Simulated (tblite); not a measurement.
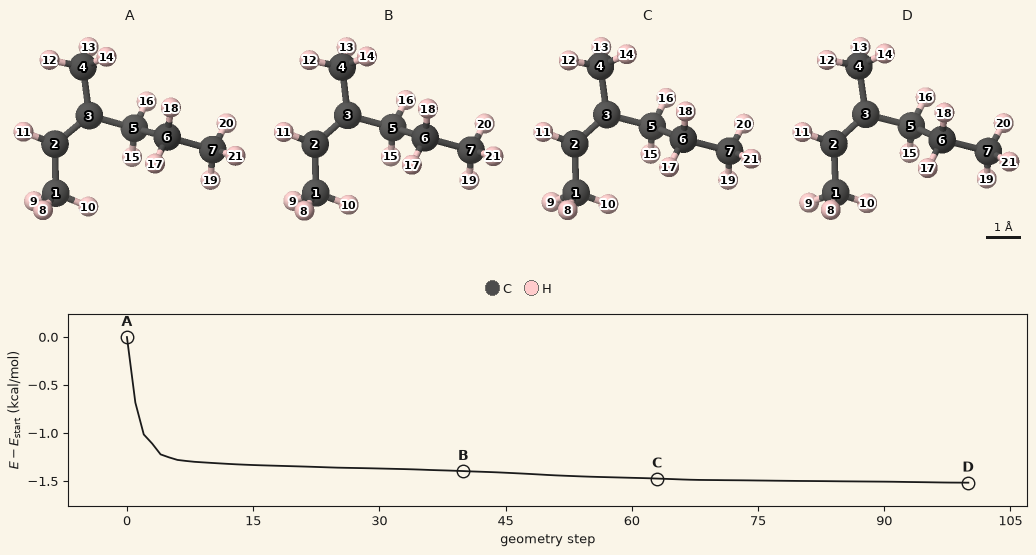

Frames of a relaxation of C$_{7}$H$_{14}$, marked on the history of the run. A ball-and-stick model, seen face on.

All numbers below come from GFN2-xTB geometry optimisation, gas phase in tblite 0.8.0. 

Question: What happens along the run?

Answer: Over 100 geometry steps the energy falls by 1.52 kcal/mol. The largest move after the best rigid fit is that of H8, 0.34 Å. Largest moves by element: H 0.34 Å, C 0.10 Å. Some distances before and after: C2–C3 1.354 → 1.327 Å, C3–C4 1.517 → 1.501 Å, C5–C6 1.520 → 1.533 Å, C1–H8 1.100 → 1.090 Å. Bond angles that change, for instance: H15–C5–H16 104.9° → 107.6°, C2–C1–H10 114.5° → 112.4°. The run took 0.93 s on 1 thread of Arm Neoverse N1 (shared host). From step 0 to 40: H17 moves most (0.09 Å), energy −1.39 kcal/mol. From step 40 to 63: H atoms move most (0.14 Å), energy −0.08 kcal/mol. From step 63 to 100: H8 moves most (0.13 Å), energy −0.04 kcal/mol.

| step | E − E(0), kcal/mol |
| --- | --- |
| 0 | 0.00 |
| 1 | -0.68 |
| 2 | -1.01 |
| 3 | -1.11 |
| 4 | -1.22 |
| 5 | -1.25 |
| 6 | -1.28 |
| 7 | -1.29 |
| 8 | -1.30 |
| 9 | -1.30 |
| 10 | -1.31 |
| 15 | -1.33 |
| 19 | -1.34 |
| 24 | -1.36 |
| 29 | -1.37 |
| 34 | -1.38 |
| 38 | -1.39 |
| 43 | -1.40 |
| 48 | -1.42 |
| 53 | -1.45 |
| 57 | -1.46 |
| 62 | -1.47 |
| 67 | -1.48 |
| 72 | -1.49 |
| 76 | -1.49 |
| 81 | -1.50 |
| 86 | -1.50 |
| 91 | -1.51 |
| 95 | -1.51 |
| 100 | -1.52 |
